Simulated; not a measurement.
# Single-point calculation, with input and output: Ir

System: Ir (C2/m, 2 atoms in the cell).
Method: DFT, PBEsol, all-electron LAPW, scalar-relativistic.

The structure was built on a prototype by a generator; it need not be a known phase. It belongs to a series of runs on one base structure; here: shortest bond scaled by 0.7, LAPW.

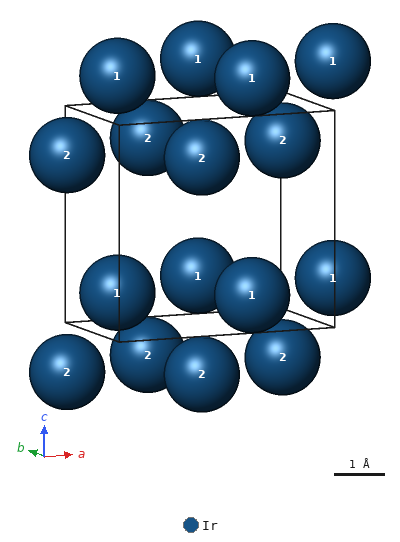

The structure as given in the input (spheres-only view of the cell 2 times as large as that of the calculation, set on its symmetry axes, seen slightly off an axis; atoms are numbered from 1 in the order of the input). An atom can appear more than once, as a periodic image.

### The input
```yaml
crystal:
  lattice:
    - [2.7448628762, 0.0, 0.0]
    - [-1.3724314381, 2.3771209807, 0.0]
    - [0.0, 0.0, 4.4466778595]
  atoms:
    - { symbol: Ir, position: [0.2333333333, 0.6166666667, 0.175] }
    - { symbol: Ir, position: [0.7666666667, 0.3833333333, 0.825] }
kpoints:
  mp_grid: { grid: [13, 13, 7] }
scf:
  occupations: { method: fermi_dirac, width: 0.05 }
hamiltonian:
  xc: pbesol
  pseudopotentials: { kind: all_electron, lapw: { basis_error: 0.001 } }
output:
  forces: true
  stress: true
  eigenvalues: true
  populations: true
```

Run as:
```bash
dft run input.yaml --threads 1 --pin off --max-ram 2048MiB --backend cpu --events-out ev --progress --plain --runs-dir out
```

### Log
```
Ir: projections on atomic orbitals take those of the free atom 1s2 2s2 2p6 3s2 3p6 3d10 4s2 4p6 4d10 4f14 5s2 5p6 5d7 6s2, of charge +0.00 (hamiltonian.pseudopotentials.projection_atoms)
LAPW: plane waves up to 13.523 Å⁻¹, error target 1.0e-3 eV per atom; small_component_spin mean_spin; Ir in spheres of 0.956 Å, 49 of its electrons in bands, Dirac shells [] (how accurate: hamiltonian.pseudopotentials.lapw.basis_error, Limitations)
Engine: dft, x86_64-unknown-linux-gnu
Pseudopotentials: kind: all_electron
Pseudopotential: Ir, LAPW, valence charge 49, lapw/all_electron/scalar/gaussian/Ir, Koelling and Harmon's equation, gaussian nucleus
Functional definition: PBEsol
  exchange = pbesol_x
  correlation = pbesol_c
name one with --spill-dir DIR, on a local disk that has 547.9 MiB free on top of a fifth of its size, which is kept free (a 1 TiB disk: 205.34 GiB free)
with nothing else changed it takes a maximum of at least 2.28 GiB, with nothing to spare, and 2.51 GiB leaves up to a tenth: --max-ram 2.51GiB where that set the maximum, else more of the term that did, and with no share typed, where 2.51 GiB is over 0.88 of the host's memory or its container's limit, a share of 0.88 or more that holds the maximum too (--max-ram-frac F), where one does; The budget is ten elevenths of this run's memory maximum, which was set by `override`, `--max-ram`. Only more of that lifts it, as far as the next of its terms, where there is one: `probe`, the memory found free on the host or within its container's limit (plus what this process already holds); `hard-limit-fraction`, `--max-ram-frac`'s share of the host's memory or its container's limit, at most the whole. Or run on fewer --threads (every phase holds memory for each worker), or reduce the deck (k-points, bands, cutoff, basis.xc_grid; a resume cannot: its deck is fixed); --dry-run prints the memory plan (there is none under scf.eigensolver.kind: dense, nor of a phonons: deck that is refused for the q-mesh of its integrals; under relax.cell it leaves out what runs after the relaxation; the manual's page Python interface lists what else it leaves out, under The engine at run.memory_plan())
```

### What the run reported

| quantity | value |
| --- | --- |
| outcome | refused by the program |
| space group (tolerance 0.01 Å) | C2/m (12) |
| hardware | 1 thread of AMD EPYC (Zen 5), 32 GiB of memory available, shared host |

The program refused the input: “memory limit exceeded: the `scf loop` phase needs 2.28 GiB against the run's memory maximum of 2.00 GiB; largest carriers: full-potential basis 0.91 GiB, full-potential states 0.48 GiB, wavefunctions 0.44 GiB, unmodelled-tail allowance 0.28 GiB, full-potential band sums 0.08 GiB …”

Cost: the run behind this (2 atoms in its input) lasted 0.38 s of wall time on one thread of AMD EPYC 9R45 (Zen 5). The machine was shared, so the time is rough. The program was a development build.
